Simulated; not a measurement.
Molecular dynamics of GeHClOF2

GeHClOF2, computed with RKS PBE/def2-SVP.

One setting was made poor on purpose. It belongs to a series of runs on one base structure; here: dynamics from the last frame of an earlier run. Figures and captions count atoms from 1; the log counts them from 0 in places.

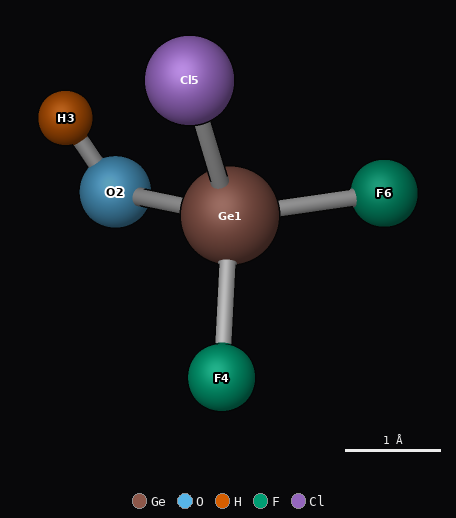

Fig. 1: The input geometry (ball-and-stick view, seen at a tilt; atoms are numbered from 1 in the order of the input). Sticks mark near contacts. Bond lengths as drawn: Cl–Ge 2.09 Å, F–Ge 1.76 to 1.80 Å, Ge–O 1.80 Å and H–O 0.95 Å.

## Results in brief

```json
{"quantity": "outcome", "value": "finished"}
{"quantity": "mean temperature over the second half", "value": "1928 K"}
{"quantity": "trajectory", "value": "40 steps, 120 fs"}
{"quantity": "ensemble", "value": "nvt_langevin"}
{"quantity": "temperature in the input", "value": "500.0 K"}
{"quantity": "time step", "value": "3.0 fs"}
{"quantity": "potential energy (last step)", "value": "−76496.7704 eV"}
{"quantity": "mean-field energy (last step)", "value": "−76496.7704 eV"}
{"quantity": "largest force (length of the vector) (last step)", "value": "2.104 eV/Å"}
{"quantity": "hardware", "value": "2 threads of Arm Neoverse N1, 24 GiB of memory available, shared host"}
{"quantity": "wall time", "value": "2.5 min (CPU time 4.8 min)"}
{"quantity": "peak memory", "value": "0.18 GiB"}
```

## Notes

A deliberately poor setting: time step. So short a trajectory is not equilibrated. The logged temperature at the start can lie below the typed one, since it is counted over all degrees of freedom. The temperature stays far from the 500 K of the thermostat over the second half: the run isn't equilibrated. The integration failed: the conserved energy drifts or the temperature runs away, so the later frames and the averages aren't results; the time step is too long for this system.

## Input
```yaml
crystal:
  periodic: [false, false, false]
  atoms:
    - { symbol: Ge, position_ang: [-0.037313, -0.017351, -0.02604] }
    - { symbol: O, position_ang: [-0.13146, -0.133902, 1.764611] }
    - { symbol: H, position_ang: [-0.723486, 0.505974, 2.139247] }
    - { symbol: F, position_ang: [1.691364, -0.004001, -0.529543] }
    - { symbol: Cl, position_ang: [-1.100341, 1.703571, -0.564154] }
    - { symbol: F, position_ang: [-0.762436, -1.444826, -0.753842] }
basis:
  gaussian: { orbitals: def2-SVP }
hamiltonian:
  xc: pbe
md:
  timestep: 3.0
  n_steps: 40
  ensemble: nvt_langevin
  temperature: 500.0
  initial_velocities: maxwell_boltzmann
  seed: 685599
  friction: 0.02
```

Run as:
```bash
dft run input.yaml --threads 2 --pin off --max-ram 3072MiB --backend cpu --events-out ev --progress --plain --runs-dir out
```

## What the program printed
```
Engine: dft, aarch64-unknown-linux-gnu
Functional definition: PBE
  parameter kappa = 0.804
  parameter beta = 0.06672455060314922
  exchange = pbe_x(kappa = kappa, mu = beta*pi^2/3)
  correlation = pbe_c(beta = beta)
1043 factors; their error is unknown
mean field evaluation 1: about -76495.0173 eV, gradient 7.3e1 eV
mean field evaluation 2: about -76436.8187 eV, gradient 1.8e2 eV
mean field evaluation 4: about -76503.0537 eV, gradient 2.0e1 eV
mean field evaluation 8: about -76503.7441 eV, gradient 1.7e-1 eV
mean field evaluation 16: about -76503.6713 eV, gradient 2.1e-4 eV
mean field -76503.67130800 eV, -2811.4580645180 hartree, gradient 3.7e-5 eV, S^2 0.000000; 0 other end points of the search recorded, 0 dependent functions left out
the calculation of the forces begins
reference -76503.67133555 eV, -2811.4580655306 hartree; 38, 38 occupied and 59, 59 virtual orbitals, 1043 factors
md step     0: t =     0.00 fs  T =   416.7 K  F+E_penalty+E_count = -76503.67130800 eV  E_kin = 0.323150 eV  (27 SCF iters)
these checks for a lower state are left out or cut short: starts, cluster_reference, orbital_swaps, neighbouring_geometries, increment
1043 factors; their error is unknown
mean field -76503.61528978 eV, -2811.4560058864 hartree, gradient 1.7e-5 eV, S^2 0.000000; 0 other end points of the search recorded, 0 dependent functions left out
[... from here on the field's lines of each further geometry are left out, up to the last ...]
md step     1: t =     3.00 fs  T =   414.6 K  F+E_penalty+E_count = -76503.61528978 eV  E_kin = 0.321564 eV  (29 SCF iters)
md step     2: t =     6.00 fs  T =   350.4 K  F+E_penalty+E_count = -76503.64061573 eV  E_kin = 0.271784 eV  (29 SCF iters)
md step     3: t =     9.00 fs  T =   365.9 K  F+E_penalty+E_count = -76503.65161886 eV  E_kin = 0.283775 eV  (30 SCF iters)
md step     4: t =    12.00 fs  T =   484.8 K  F+E_penalty+E_count = -76503.66083254 eV  E_kin = 0.375979 eV  (30 SCF iters)
md step     5: t =    15.00 fs  T =   427.0 K  F+E_penalty+E_count = -76503.33929488 eV  E_kin = 0.331171 eV  (32 SCF iters)
md step     6: t =    18.00 fs  T =   590.5 K  F+E_penalty+E_count = -76503.72300732 eV  E_kin = 0.457955 eV  (33 SCF iters)
md step     7: t =    21.00 fs  T =   445.0 K  F+E_penalty+E_count = -76503.58690243 eV  E_kin = 0.345088 eV  (28 SCF iters)
md step     8: t =    24.00 fs  T =   338.1 K  F+E_penalty+E_count = -76503.01236114 eV  E_kin = 0.262216 eV  (32 SCF iters)
md step     9: t =    27.00 fs  T =   691.4 K  F+E_penalty+E_count = -76503.60324936 eV  E_kin = 0.536224 eV  (30 SCF iters)
md step    10: t =    30.00 fs  T =  3842.8 K  F+E_penalty+E_count = -76502.20280635 eV  E_kin = 2.980305 eV  (34 SCF iters)
md step    11: t =    33.00 fs  T = 13145.8 K  F+E_penalty+E_count = -76498.31751389 eV  E_kin = 10.195318 eV  (69 SCF iters)
md step    12: t =    36.00 fs  T =  9163.7 K  F+E_penalty+E_count = -76496.96919605 eV  E_kin = 7.107017 eV  (45 SCF iters)
md step    13: t =    39.00 fs  T =  7745.4 K  F+E_penalty+E_count = -76496.69677077 eV  E_kin = 6.007003 eV  (44 SCF iters)
md step    14: t =    42.00 fs  T =  6847.5 K  F+E_penalty+E_count = -76496.61534813 eV  E_kin = 5.310642 eV  (39 SCF iters)
md step    15: t =    45.00 fs  T =  6489.6 K  F+E_penalty+E_count = -76496.58513816 eV  E_kin = 5.033047 eV  (198 SCF iters)
md step    16: t =    48.00 fs  T =  5167.8 K  F+E_penalty+E_count = -76496.54513727 eV  E_kin = 4.007927 eV  (83 SCF iters)
md step    17: t =    51.00 fs  T =  4757.4 K  F+E_penalty+E_count = -76496.49308813 eV  E_kin = 3.689668 eV  (83 SCF iters)
md step    18: t =    54.00 fs  T =  4482.3 K  F+E_penalty+E_count = -76496.46362635 eV  E_kin = 3.476272 eV  (60 SCF iters)
md step    19: t =    57.00 fs  T =  3698.8 K  F+E_penalty+E_count = -76496.47178031 eV  E_kin = 2.868645 eV  (42 SCF iters)
md step    20: t =    60.00 fs  T =  3353.6 K  F+E_penalty+E_count = -76496.51447001 eV  E_kin = 2.600947 eV  (39 SCF iters)
md step    21: t =    63.00 fs  T =  3209.8 K  F+E_penalty+E_count = -76496.57876519 eV  E_kin = 2.489381 eV  (39 SCF iters)
md step    22: t =    66.00 fs  T =  3030.0 K  F+E_penalty+E_count = -76496.62063843 eV  E_kin = 2.349939 eV  (39 SCF iters)
md step    23: t =    69.00 fs  T =  2995.6 K  F+E_penalty+E_count = -76496.61520021 eV  E_kin = 2.323290 eV  (39 SCF iters)
md step    24: t =    72.00 fs  T =  2847.8 K  F+E_penalty+E_count = -76496.56439742 eV  E_kin = 2.208631 eV  (41 SCF iters)
md step    25: t =    75.00 fs  T =  2429.6 K  F+E_penalty+E_count = -76496.49934334 eV  E_kin = 1.884301 eV  (42 SCF iters)
md step    26: t =    78.00 fs  T =  2246.7 K  F+E_penalty+E_count = -76496.48965127 eV  E_kin = 1.742420 eV  (58 SCF iters)
md step    27: t =    81.00 fs  T =  1987.8 K  F+E_penalty+E_count = -76496.55896702 eV  E_kin = 1.541636 eV  (60 SCF iters)
md step    28: t =    84.00 fs  T =  1971.9 K  F+E_penalty+E_count = -76496.65849635 eV  E_kin = 1.529316 eV  (60 SCF iters)
md step    29: t =    87.00 fs  T =  2030.0 K  F+E_penalty+E_count = -76496.73051717 eV  E_kin = 1.574375 eV  (61 SCF iters)
md step    30: t =    90.00 fs  T =  1707.3 K  F+E_penalty+E_count = -76496.75038702 eV  E_kin = 1.324078 eV  (63 SCF iters)
md step    31: t =    93.00 fs  T =  1595.2 K  F+E_penalty+E_count = -76496.72178054 eV  E_kin = 1.237209 eV  (65 SCF iters)
md step    32: t =    96.00 fs  T =  1409.2 K  F+E_penalty+E_count = -76496.67828184 eV  E_kin = 1.092954 eV  (65 SCF iters)
md step    33: t =    99.00 fs  T =  1390.3 K  F+E_penalty+E_count = -76496.66128470 eV  E_kin = 1.078262 eV  (65 SCF iters)
md step    34: t =   102.00 fs  T =  1474.0 K  F+E_penalty+E_count = -76496.67534708 eV  E_kin = 1.143141 eV  (66 SCF iters)
md step    35: t =   105.00 fs  T =  1324.7 K  F+E_penalty+E_count = -76496.70683543 eV  E_kin = 1.027388 eV  (79 SCF iters)
md step    36: t =   108.00 fs  T =  1325.8 K  F+E_penalty+E_count = -76496.74160636 eV  E_kin = 1.028248 eV  (73 SCF iters)
md step    37: t =   111.00 fs  T =  1132.2 K  F+E_penalty+E_count = -76496.77310467 eV  E_kin = 0.878109 eV  (78 SCF iters)
md step    38: t =   114.00 fs  T =  1050.4 K  F+E_penalty+E_count = -76496.79608644 eV  E_kin = 0.814640 eV  (67 SCF iters)
md step    39: t =   117.00 fs  T =  1013.7 K  F+E_penalty+E_count = -76496.79787590 eV  E_kin = 0.786214 eV  (76 SCF iters)
the calculation of the forces begins
reference -76496.77038709 eV, -2811.2044603522 hartree; 38, 38 occupied and 59, 59 virtual orbitals, 1043 factors
1043 factors; their error is unknown
mean field evaluation 544: about -76496.7702 eV, gradient 1.2e-1 eV
mean field evaluation 576: about -76490.3236 eV, gradient 3.8e1 eV
mean field evaluation 608: about -76496.7703 eV, gradient 4.4e-2 eV
mean field evaluation 640: about -76496.7703 eV, gradient 1.4e-5 eV
mean field -76496.77034210 eV, -2811.2044586990 hartree, gradient 7.1e-7 eV, S^2 0.000000; 9 other end points of the search recorded, 0 dependent functions left out
the calculation of the forces begins
reference -76496.77038709 eV, -2811.2044603522 hartree; 38, 38 occupied and 59, 59 virtual orbitals, 1043 factors
md step    40: t =   120.00 fs  T =   963.0 K  F+E_penalty+E_count = -76496.77034210 eV  E_kin = 0.746889 eV  (530 SCF iters)
```

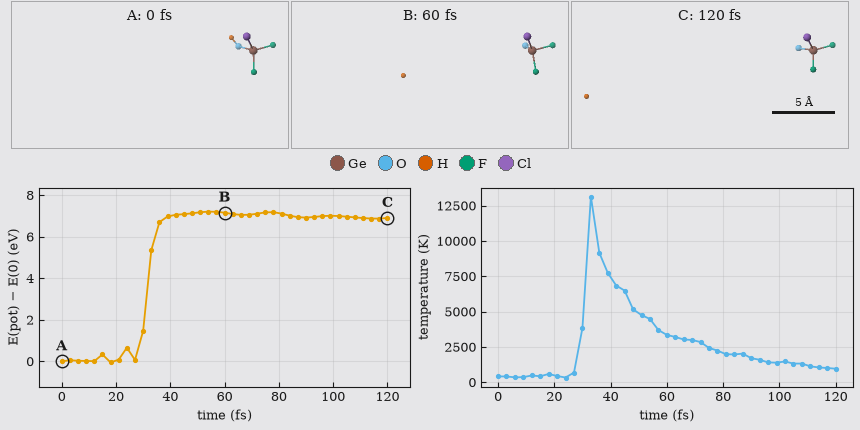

Fig. 2: Frames of the molecular dynamics (ball-and-stick, seen at a tilt) above the curves, on which the letters mark them. The trajectory kept here has 41 frames over 120 fs. The temperature starts at 417 K, ranges from 338 to 13146 K and averages 1928 K over the second half. The potential energy ends 6.901 eV above its first value. After an unweighted best fit of the last frame on the first, the root-mean-square displacement is 6.26 Å, and H3 has moved furthest (13.89 Å).

```
Total energy: -76496.77038709 eV, -2811.2044603522 hartree
Atom 0 at    -0.020310    -0.069646    -0.262799 Å, force     0.445440     1.832619     0.933815 eV/Å
Atom 1 at    -0.000549    -0.235387     1.471619 Å, force    -0.209397     0.007361    -0.169456 eV/Å
Atom 2 at     5.140203    11.844512    13.572871 Å, force    -0.000165    -0.000470    -0.000496 eV/Å
Atom 3 at     1.472005     0.534018    -0.904566 Å, force     0.534478    -0.409572    -0.162146 eV/Å
Atom 4 at    -1.210163     1.636901    -0.918502 Å, force    -0.409301    -0.054440     0.256691 eV/Å
Atom 5 at    -0.523082    -1.415563    -1.144582 Å, force    -0.361055    -1.375497    -0.858409 eV/Å
Dipole moment:     0.506311     1.496841     1.603331 e Å
```

## Trajectory as extended XYZ (Å, eV, eV/Å), 15 of the 41 frames kept, from step=0 to step=40
```
6
Properties=species:S:1:pos:R:3:forces:R:3 step=0 time_fs=0.0 energy=-76503.67131 temperature=416.7
Ge   -0.0373   -0.0174   -0.0260    1.3220  -1.0939   0.8416
O    -0.1315   -0.1339    1.7646    1.2837  -1.3196  -1.3275
H    -0.7235    0.5060    2.1392   -0.9408   1.0652   0.3653
F     1.6914   -0.0040   -0.5295   -1.7321  -0.0241   0.4271
Cl   -1.1003    1.7036   -0.5642   -0.3631   0.7709  -0.5355
F    -0.7624   -1.4448   -0.7538    0.4302   0.6015   0.2290
6
Properties=species:S:1:pos:R:3:forces:R:3 step=3 time_fs=9.0 energy=-76503.65162 temperature=365.9
Ge   -0.0275   -0.0034   -0.0235    0.9944  -0.5416   0.6291
O    -0.1189   -0.2202    1.7274   -0.2178   0.6802   0.9970
H    -0.4282    0.5061    2.3637    0.5104  -0.9744  -1.5352
F     1.6957    0.0088   -0.5212   -1.5499   0.0398   0.2813
Cl   -1.1332    1.7086   -0.5872   -0.0804   0.4217  -0.3765
F    -0.7556   -1.4387   -0.6991    0.3433   0.3743   0.0042
6
Properties=species:S:1:pos:R:3:forces:R:3 step=6 time_fs=18.0 energy=-76503.72301 temperature=590.5
Ge   -0.0016    0.0081   -0.0180   -1.4881  -0.6627  -0.1515
O    -0.1078   -0.2958    1.6955    0.1474  -0.8682  -0.1068
H    -0.1576    0.5502    2.1240   -0.0912   1.2059   1.0085
F     1.6320    0.0131   -0.5040    0.7954   0.2186  -0.4781
Cl   -1.1705    1.7239   -0.6135    0.4008  -0.1747  -0.0174
F    -0.7411   -1.4341   -0.6549    0.2357   0.2810  -0.2548
6
Properties=species:S:1:pos:R:3:forces:R:3 step=9 time_fs=27.0 energy=-76503.60325 temperature=691.4
Ge   -0.0022    0.0283   -0.0339   -3.1774  -0.6577   1.2464
O    -0.1211   -0.3543    1.7017    0.3702   1.4296   0.0276
H     0.0815    0.5095    2.1518   -0.1871  -0.7416   0.1060
F     1.5787    0.0189   -0.5312    2.5878   0.3882  -0.9729
Cl   -1.1989    1.7375   -0.6438    0.5379  -0.3671   0.0875
F    -0.6824   -1.4344   -0.6483   -0.1314  -0.0514  -0.4946
6
Properties=species:S:1:pos:R:3:forces:R:3 step=11 time_fs=33.0 energy=-76498.31751 temperature=13145.8
Ge   -0.0159    0.0455   -0.0395   -1.6321   0.1289   1.6486
O    -0.1515   -0.4236    1.6768    0.6814   1.6644   1.2822
H     0.5981    1.1624    3.1455   -0.7078  -1.4694  -1.5803
F     1.5792    0.0347   -0.5639    1.8011   0.4396  -0.7453
Cl   -1.1991    1.7344   -0.6608    0.3366  -0.1745  -0.0347
F    -0.6357   -1.4279   -0.6663   -0.4792  -0.5890  -0.5706
6
Properties=species:S:1:pos:R:3:forces:R:3 step=14 time_fs=42.0 energy=-76496.61535 temperature=6847.5
Ge   -0.0307    0.0528   -0.0439    1.1004   0.6639   0.5199
O    -0.2184   -0.5657    1.5718    0.0525   0.4605   0.6484
H     1.6080    3.1803    5.2230   -0.0050  -0.0133  -0.0106
F     1.6330    0.0517   -0.6199   -0.4981   0.5435   0.1375
Cl   -1.2159    1.7182   -0.6919    0.2586   0.0232   0.0158
F    -0.5835   -1.3925   -0.7242   -0.9084  -1.6777  -1.3111
6
Properties=species:S:1:pos:R:3:forces:R:3 step=17 time_fs=51.0 energy=-76496.49309 temperature=4757.4
Ge   -0.0292    0.0789   -0.0399    1.9946  -1.2272  -1.6434
O    -0.2415   -0.6572    1.4917   -0.0149   0.1518   1.1410
H     2.3596    4.8694    6.8784    0.0000  -0.0019  -0.0007
F     1.6910    0.0963   -0.6812   -1.9082   0.4899   0.7769
Cl   -1.2276    1.6851   -0.7281    0.0558   0.3502  -0.0334
F    -0.5688   -1.4216   -0.8261   -0.1273   0.2372  -0.2404
6
Properties=species:S:1:pos:R:3:forces:R:3 step=20 time_fs=60.0 energy=-76496.51447 temperature=3353.6
Ge   -0.0162    0.1026   -0.0509    1.2928  -2.0401  -1.2467
O    -0.2678   -0.7083    1.4613    0.1317   0.4259   0.4925
H     3.0431    6.1968    8.3614   -0.0001  -0.0010  -0.0004
F     1.6615    0.1754   -0.7139   -1.4168   0.3863   0.7317
Cl   -1.2355    1.6706   -0.7473   -0.1067   0.5813  -0.0594
F    -0.5657   -1.4035   -0.8862    0.0991   0.6475   0.0823
6
Properties=species:S:1:pos:R:3:forces:R:3 step=23 time_fs=69.0 energy=-76496.61520 temperature=2995.6
Ge    0.0057    0.0890   -0.0647   -1.3569  -0.7074   0.0081
O    -0.2709   -0.7086    1.4586    0.2352   0.4889   0.4193
H     3.5637    7.3946    9.5922   -0.0002  -0.0007  -0.0004
F     1.5639    0.2749   -0.7219    1.1048   0.4333  -0.1580
Cl   -1.2518    1.6879   -0.7611    0.1948   0.1068   0.2066
F    -0.5543   -1.3482   -0.8984   -0.1777  -0.3210  -0.4756
6
Properties=species:S:1:pos:R:3:forces:R:3 step=26 time_fs=78.0 energy=-76496.48965 temperature=2246.7
Ge    0.0191    0.0502   -0.0751   -1.4952   1.9251   0.9775
O    -0.2468   -0.6736    1.4645    0.2075   0.2731   0.9741
H     4.0585    8.5024   10.6362   -0.0002  -0.0006  -0.0005
F     1.5194    0.3813   -0.7513    1.9088   0.5043  -0.4467
Cl   -1.2622    1.7010   -0.7641    0.3346  -0.2432   0.3794
F    -0.5172   -1.2892   -0.9093   -0.9554  -2.4588  -1.8837
6
Properties=species:S:1:pos:R:3:forces:R:3 step=29 time_fs=87.0 energy=-76496.73052 temperature=2030.0
Ge    0.0115    0.0143   -0.0889   -0.8311   0.6338  -0.4550
O    -0.1970   -0.6284    1.5041    0.2017   0.3432   0.3523
H     4.4318    9.4665   11.4108   -0.0002  -0.0006  -0.0006
F     1.5167    0.4877   -0.7932    0.4292  -0.0228   0.1847
Cl   -1.2766    1.6933   -0.7741    0.3064  -0.4446   0.4462
F    -0.5123   -1.3552   -1.0057   -0.1059  -0.5090  -0.5276
6
Properties=species:S:1:pos:R:3:forces:R:3 step=31 time_fs=93.0 energy=-76496.72178 temperature=1595.2
Ge    0.0087    0.0038   -0.1054   -0.4454  -0.4611  -1.1561
O    -0.1489   -0.5820    1.5384    0.1883   0.4791  -0.4310
H     4.6897    9.9527   11.9237   -0.0002  -0.0006  -0.0006
F     1.5308    0.5311   -0.8303   -0.4533  -0.4029   0.5623
Cl   -1.2774    1.6871   -0.7962    0.2822  -0.5328   0.4718
F    -0.5140   -1.4196   -1.0759    0.4284   0.9183   0.5537
6
Properties=species:S:1:pos:R:3:forces:R:3 step=34 time_fs=102.0 energy=-76496.67535 temperature=1474.0
Ge    0.0063   -0.0172   -0.1546   -0.6059  -0.8361  -0.9471
O    -0.0895   -0.4900    1.5486    0.0792   0.4515  -0.9812
H     4.9394   10.6189   12.6104   -0.0002  -0.0006  -0.0006
F     1.5191    0.5591   -0.8513   -0.3412  -0.5052   0.4203
Cl   -1.2637    1.6814   -0.8533    0.2021  -0.5848   0.4863
F    -0.5271   -1.4611   -1.1523    0.6661   1.4752   1.0221
6
Properties=species:S:1:pos:R:3:forces:R:3 step=37 time_fs=111.0 energy=-76496.77311 temperature=1132.2
Ge    0.0014   -0.0423   -0.2209   -0.8731  -0.1594   0.1913
O    -0.0288   -0.3536    1.5253   -0.0951   0.2599  -1.0164
H     5.0419   11.2383   13.1758   -0.0002  -0.0005  -0.0005
F     1.4896    0.5568   -0.8635    0.5062  -0.3198  -0.1007
Cl   -1.2393    1.6786   -0.8906    0.0224  -0.5069   0.4337
F    -0.5368   -1.4470   -1.1669    0.4398   0.7267   0.4926
6
Properties=species:S:1:pos:R:3:forces:R:3 step=40 time_fs=120.0 energy=-76496.77034 temperature=963.0
Ge   -0.0203   -0.0696   -0.2628    0.4454   1.8326   0.9338
O    -0.0005   -0.2354    1.4716   -0.2094   0.0074  -0.1695
H     5.1402   11.8445   13.5729   -0.0002  -0.0005  -0.0005
F     1.4720    0.5340   -0.9046    0.5345  -0.4096  -0.1621
Cl   -1.2102    1.6369   -0.9185   -0.4093  -0.0544   0.2567
F    -0.5231   -1.4156   -1.1446   -0.3611  -1.3755  -0.8584
```
